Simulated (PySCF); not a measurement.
Geometry relaxation, with input and output: Ge2H3ClO

System: Ge2H3ClO, multiplicity 3, SMILES [Cl][Ge][O][GeH3].
Method: PBE0-D3(BJ)/def2-SVP geometry optimisation, gas phase (PySCF 2.14.0).

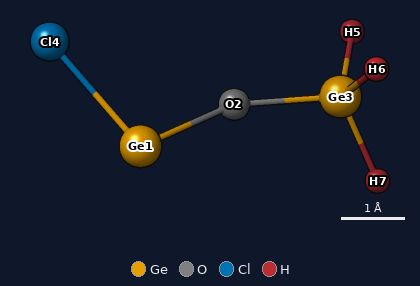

Figure 1. The starting structure (ball-and-stick view, seen at a tilt; atoms are numbered from 1 in the order of the input). Sticks mark near contacts. Bond lengths as drawn: Cl–Ge 2.21 Å, Ge–H 1.51 to 1.53 Å and Ge–O 1.70 to 1.88 Å.

Results in brief:

- outcome: converged
- total energy: −4689.732518 hartree
- ⟨S²⟩: 2.005
- dipole moment: 2.29 D
- point group: C1
- hardware: 1 CPU thread, shared host
- wall time: 1.8 min
- peak memory: 0.52 GiB

Input:
```
{"job": {"xc": "PBE0", "basis": "def2-SVP", "d3": "d3bj", "grid": 2, "kind": "geom", "shake": 0.01}, "charge": 0, "multiplicity": 3}
Ge    -1.646669    -0.819910     1.366706
O     -0.367396    -0.441108     0.045747
Ge     1.100324     0.333575    -0.317138
Cl    -3.543938    -0.636029     0.239868
H      1.107907     0.240591    -1.820525
H      1.127677     1.761982     0.180599
H      2.252713    -0.473105     0.281895
```

The first line tells a small driver script what to run in PySCF; the rest is the geometry in Å.

Command:
```bash
OMP_NUM_THREADS=1 python <driver script> task.json out
```

Log:
```
step   0  E = -4689.71805612  max force = 0.063057
step   1  E = -4689.72871235  max force = 0.010421
step   2  E = -4689.72990656  max force = 0.003587
step   3  E = -4689.73091095  max force = 0.005455
step   4  E = -4689.73175533  max force = 0.006015
step   5  E = -4689.73221365  max force = 0.003919
step   6  E = -4689.73245532  max force = 0.001098
step   7  E = -4689.73250937  max force = 0.000523
step   8  E = -4689.73251848  max force = 0.000193
optimisation converged
```

Trajectory as extended XYZ (Å, eV, eV/Å), 9 frames, from step=0 to step=8:
```
7
Properties=species:S:1:pos:R:3:forces:R:3 step=0 energy=-127613.72835
Ge   -1.6467   -0.8199    1.3667    0.7326   0.5368  -1.5965
O    -0.3674   -0.4411    0.0457   -3.2425  -1.6256   1.7022
Ge    1.1003    0.3336   -0.3171    1.9777   0.6912  -0.1537
Cl   -3.5439   -0.6360    0.2399    0.1891  -0.0952   0.4058
H     1.1079    0.2406   -1.8205    0.1236   0.0730  -0.6284
H     1.1277    1.7620    0.1806   -0.0046   0.4847   0.1734
H     2.2527   -0.4731    0.2819    0.2241  -0.0651   0.0972
7
Properties=species:S:1:pos:R:3:forces:R:3 step=1 energy=-127614.01832
Ge   -1.6281   -0.7707    1.2850    0.0625   0.1981  -0.5359
O    -0.4261   -0.4839   -0.0161   -0.2136  -0.2139   0.2665
Ge    1.1306    0.3306   -0.3402    0.0147  -0.0853   0.1220
Cl   -3.6405   -0.6671    0.4036    0.1396  -0.0172   0.2183
H     1.2214    0.2620   -1.8610    0.0402   0.0357  -0.1742
H     1.1143    1.7691    0.1846   -0.0619   0.1168   0.0606
H     2.2591   -0.4741    0.3214    0.0186  -0.0343   0.0426
7
Properties=species:S:1:pos:R:3:forces:R:3 step=2 energy=-127614.05082
Ge   -1.6045   -0.7777    1.2365   -0.0774   0.1012  -0.1042
O    -0.4226   -0.5199   -0.0624    0.0178  -0.1845  -0.0727
Ge    1.1294    0.3185   -0.3488    0.0527   0.0814   0.0511
Cl   -3.6497   -0.6165    0.4784    0.0319  -0.0024   0.1084
H     1.2841    0.2660   -1.8759    0.0101   0.0168   0.0311
H     1.0458    1.7593    0.1872   -0.0183  -0.0093  -0.0057
H     2.2481   -0.4637    0.3622   -0.0168  -0.0032  -0.0080
7
Properties=species:S:1:pos:R:3:forces:R:3 step=3 energy=-127614.07815
Ge   -1.5730   -0.8187    1.1568   -0.0162   0.0048   0.2138
O    -0.4035   -0.6045   -0.1512    0.0781  -0.1819  -0.2805
Ge    1.1250    0.3037   -0.3596    0.0309   0.1934   0.0763
Cl   -3.6521   -0.5008    0.6048   -0.1033   0.0452  -0.0165
H     1.3881    0.2733   -1.8740   -0.0185  -0.0180   0.0586
H     0.9179    1.7368    0.1715    0.0317  -0.0454  -0.0265
H     2.2282   -0.4239    0.4288   -0.0028   0.0018  -0.0252
7
Properties=species:S:1:pos:R:3:forces:R:3 step=4 energy=-127614.10113
Ge   -1.5308   -0.9120    1.0591    0.0758  -0.1190   0.3093
O    -0.3637   -0.7529   -0.2629    0.0432  -0.1112  -0.3004
Ge    1.1010    0.2828   -0.3667    0.0200   0.2138   0.0626
Cl   -3.5828   -0.2734    0.7560   -0.1627   0.0996  -0.0834
H     1.4946    0.2734   -1.8533   -0.0340  -0.0379   0.0553
H     0.7207    1.6943    0.1270    0.0566  -0.0563  -0.0217
H     2.1916   -0.3462    0.5178    0.0011   0.0109  -0.0217
7
Properties=species:S:1:pos:R:3:forces:R:3 step=5 energy=-127614.11360
Ge   -1.5046   -0.9995    0.9969    0.0696  -0.1423   0.2015
O    -0.3281   -0.8696   -0.3312   -0.0362  -0.0012  -0.1521
Ge    1.0697    0.2701   -0.3642    0.0258   0.1033   0.0238
Cl   -3.4731   -0.0828    0.8339   -0.0673   0.0772  -0.0831
H     1.5406    0.2687   -1.8269   -0.0228  -0.0242   0.0222
H     0.5733    1.6562    0.0877    0.0325  -0.0266  -0.0074
H     2.1529   -0.2771    0.5809   -0.0015   0.0137  -0.0049
7
Properties=species:S:1:pos:R:3:forces:R:3 step=6 energy=-127614.12017
Ge   -1.4995   -1.0370    1.0024    0.0343  -0.0386   0.0453
O    -0.3219   -0.8947   -0.3312   -0.0564   0.0207  -0.0163
Ge    1.0582    0.2710   -0.3587    0.0085   0.0003   0.0000
Cl   -3.4311   -0.0317    0.8157    0.0192   0.0093  -0.0379
H     1.5257    0.2582   -1.8207   -0.0011  -0.0036  -0.0050
H     0.5493    1.6533    0.0810   -0.0042   0.0061   0.0062
H     2.1499   -0.2530    0.5887   -0.0003   0.0059   0.0077
7
Properties=species:S:1:pos:R:3:forces:R:3 step=7 energy=-127614.12164
Ge   -1.4939   -1.0504    1.0154   -0.0010   0.0103  -0.0028
O    -0.3233   -0.8983   -0.3231   -0.0212   0.0075   0.0056
Ge    1.0529    0.2726   -0.3564   -0.0004  -0.0171  -0.0001
Cl   -3.4108   -0.0221    0.7913    0.0269  -0.0142  -0.0046
H     1.5113    0.2546   -1.8209    0.0060   0.0042  -0.0080
H     0.5438    1.6545    0.0834   -0.0107   0.0071   0.0037
H     2.1507   -0.2448    0.5875    0.0004   0.0024   0.0062
7
Properties=species:S:1:pos:R:3:forces:R:3 step=8 energy=-127614.12189
Ge   -1.4890   -1.0566    1.0150   -0.0035   0.0063   0.0006
O    -0.3221   -0.9039   -0.3261   -0.0062   0.0026  -0.0028
Ge    1.0494    0.2725   -0.3566    0.0015  -0.0084   0.0024
Cl   -3.3977   -0.0158    0.7904    0.0099  -0.0091  -0.0001
H     1.5128    0.2575   -1.8200    0.0034   0.0027  -0.0017
H     0.5309    1.6516    0.0826   -0.0056   0.0033  -0.0006
H     2.1463   -0.2392    0.5918    0.0006   0.0026   0.0024
```

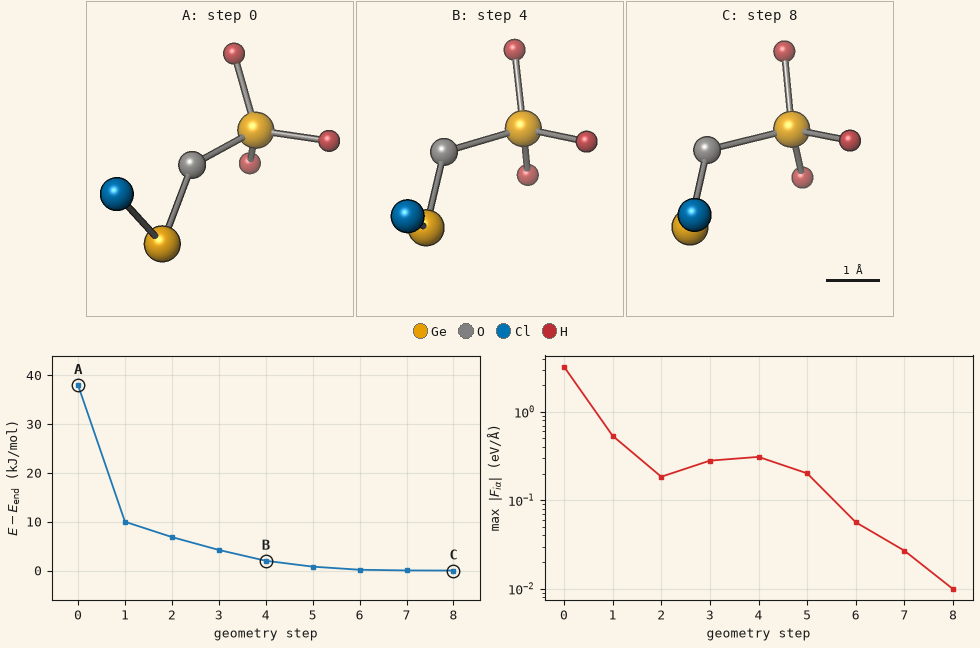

Figure 2. Frames of the relaxation (ball-and-stick view, seen at a tilt) above the curves, on which the letters mark them (steps are counted from 0).

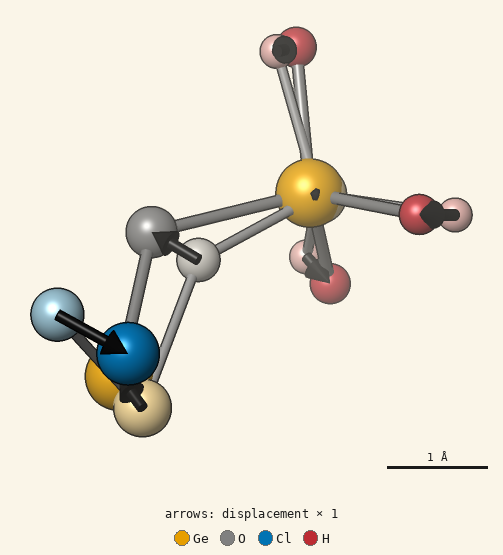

Figure 3. Start (faint) and end (solid) with the displacements as black arrows, at true length (ball-and-stick view, seen at a tilt). The two geometries are laid on each other by the best rigid fit. The atom that moves furthest after the best rigid fit is Cl4 (0.82 Å). By element the largest moves are Cl 0.82 Å, H 0.62 Å, O 0.60 Å, Ge 0.46 Å. Distances before and after: O2–Ge3 1.699 → 1.807 Å, Ge1–O2 1.877 → 1.784 Å, Ge3–H5 1.506 → 1.535 Å, Ge1–Cl4 2.214 → 2.186 Å. Among the angles that change: Ge1–O2–Ge3 146.2° → 124.4°, O2–Ge1–Cl4 102.1° → 116.9°, O2–Ge3–H6 112.1° → 108.9°. The energy falls by 38.0 kJ/mol in 8 geometry steps. Largest force component: 3.2 eV/Å at the start, 0.0099 eV/Å at the end. (Atoms are counted from 1 in the order of the input.)

Hardware used: one thread of Arm Neoverse V1. The machine was shared with other jobs.
